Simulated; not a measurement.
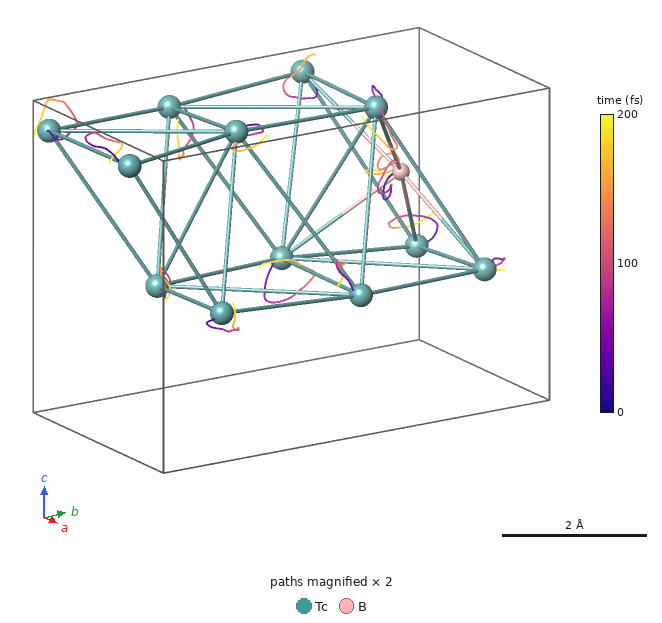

A Born-Oppenheimer molecular dynamics run of Tc with an interstitial B (13 atoms in the cell), 200 fs long. It starts from the last geometry of an earlier run, with fresh velocities. Lines trace each atom's path, coloured by time; spheres stand at the starting positions. The excursions are magnified 2 times. Seen slightly off an axis in the simulation cell.

Computed with an electronic-structure code, DFT PBE, scalar-relativistic, plane waves, PAW. Run with plane-wave cutoff 600 eV; k-point mesh 2 × 2 × 2; Fermi-Dirac smearing 0.002 eV; low-accuracy preset; Langevin thermostat (NVT); set temperature 1680 K; time step 1 fs; friction 0.005 per fs.

Question: How do the atoms move?

Answer: Root-mean-square distances from the starting positions over the second half, with the common drift of all atoms taken out: Tc 0.25 Å, B 0.18 Å. That is small against the typical shortest distance between atoms in the first frame, about 2.1 Å: the atoms vibrate about their sites and the arrangement holds. Over the second half the temperature averages 1718 K (spread ±276 K). The temperature is still climbing (1325 K in the second quarter, 1889 K in the last), so the run isn't equilibrated. The potential energy in the second half lies on average 114 meV per atom above the first frame. The smearing is very narrow for so coarse a k-point mesh, which makes the forces of a metal noisy.

Limits of the set-up: the k-point mesh is coarse for a cell with partly filled bands; the program's low-accuracy preset was used; the periodic images lie only 4.4 Å apart, so the values are limited by the cell's size.

Cost: 15 min on 2 threads of Intel(R) Xeon(R) Platinum 8488C (Sapphire Rapids), with other jobs on the host, peak memory 0.97 GiB.
